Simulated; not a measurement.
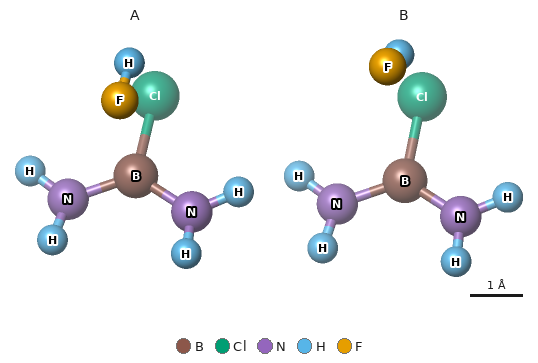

Two geometries of BN$_{2}$H$_{5}$ClF, drawn at one scale. One is the start of a relaxation, the other its converged end. The picture is a ball-and-stick view, seen at a tilt.

Theory: RHF/6-31G*. (no spin polarisation; force threshold 0.03 eV/Å; at most 50 steps)

> Which of the two is the end point?

Structure B is the relaxed one. The run prepares an end point of a later path (reaction) calculation, from a guessed geometry. The energy falls by 0.162 eV in 8 accepted moves (10 points after the start). The largest force component goes from 0.6 to 0.026 eV/Å. The line search rejected the trial steps at points 3, 7 of the run. The forces were under the threshold at step 8, but the run went on from there. The F atom moves most after the best rigid fit: 0.76 Å. By element the largest moves are F 0.76 Å, H 0.22 Å, Cl 0.14 Å, B 0.11 Å, N 0.10 Å. Near-neighbour distances that change, for instance: B–Cl 1.848 → 1.821 Å.

Limits of the set-up: the start holds two separate molecules, 2.5 Å apart at their closest, whose relative position is a soft coordinate and is computed without a dispersion correction; Hartree-Fock leaves out electron correlation.

Cost: the run behind this (10 atoms in its input) took 16 s of wall time on one thread of Intel Xeon 6975P-C (Granite Rapids), with a peak memory of 0.18 GiB. Launch command: `dft run input.yaml --threads 1 --pin off --max-ram 2048MiB --backend cpu --events-out ev --progress --plain --runs-dir out`. The host was shared, and the program was a development build.
